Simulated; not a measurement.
**CuCl (charge +1): single-point calculation**

The run: single-point calculation of CuCl, charge +1, multiplicity 2. Method and program: HF/def2-TZVPP, UHF.

The geometry was optimised with PBE0/def2-SVP.

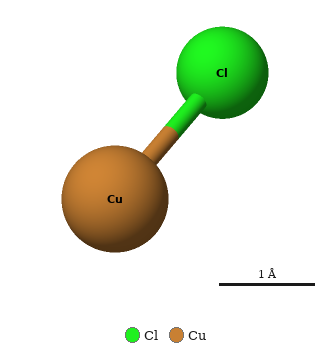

*The structure as given in the input (ball-and-stick view, seen at an oblique angle). Sticks mark near contacts.*

Bond lengths as drawn: Cl–Cu 2.12 Å.

## The input
```yaml
crystal:
  periodic: [false, false, false]
  atoms:
    - {symbol: Cl, position_ang: [0.918494, -0.352402, 0.456557]}
    - {symbol: Cu, position_ang: [-0.888994, 0.292202, -0.452557]}
basis:
  gaussian: {orbitals: def2-TZVPP}
total_charge: 1
magnetization: {spin_polarized: true, initial_magnetization: 1}
hamiltonian: {xc: hf}
```

Machine: 1 thread of Arm Neoverse V2, 24 GiB of memory available, shared host.

Run as:
```bash
dft run in.yaml --threads 1 --pin off --max-ram 3480MiB --events-out events.jsonl --progress --plain --runs-dir runs
```

## The program's output
```
Functional definition: HF
  name "HF"
  exchange = exact_x
  correlation = 0
1081 factors; their error is unknown
mean field evaluation 1: about -57078.9294 eV, gradient 9.8e1 eV
mean field evaluation 2: about -57020.7848 eV, gradient 2.2e2 eV
mean field evaluation 4: about -57093.6856 eV, gradient 1.9e0 eV
mean field evaluation 8: about -57093.7563 eV, gradient 2.8e-1 eV
mean field evaluation 16: about -57094.1473 eV, gradient 1.7e-5 eV
mean field evaluation 32: about -57080.5788 eV, gradient 6.7e1 eV
mean field evaluation 64: about -57094.1417 eV, gradient 1.2e1 eV
mean field evaluation 96: about -57093.9615 eV, gradient 2.1e-1 eV
mean field evaluation 128: about -57091.6536 eV, gradient 6.9e0 eV
mean field evaluation 160: about -57089.3456 eV, gradient 7.0e0 eV
mean field evaluation 192: about -57094.1955 eV, gradient 9.7e-2 eV
mean field evaluation 224: about -57091.9954 eV, gradient 9.5e-1 eV
mean field evaluation 256: about -57092.2923 eV, gradient 7.9e-1 eV
mean field evaluation 288: about -57092.4127 eV, gradient 9.7e-1 eV
mean field evaluation 320: about -57093.1371 eV, gradient 4.9e0 eV
mean field -57094.39955381 eV, -2098.1804836286 hartree, gradient 1.1e-5 eV, S^2 0.755346; 6 other end points of the search recorded, 0 dependent functions left out
reference -57094.39955381 eV, -2098.1804836286 hartree; 23, 22 occupied and 83, 84 virtual orbitals, 1081 factors
Total energy: -57094.39955381 eV, -2098.1804836286 hartree
```

## Results in brief

| quantity | value |
| --- | --- |
| outcome | converged |
| total energy | −2098.180484 hartree |
| basis functions | 106 |
| ⟨S²⟩ | 0.755 |
| SCF solution under orbital rotations | stable |
| wall time | 18 s |
| peak memory | 0.34 GiB |
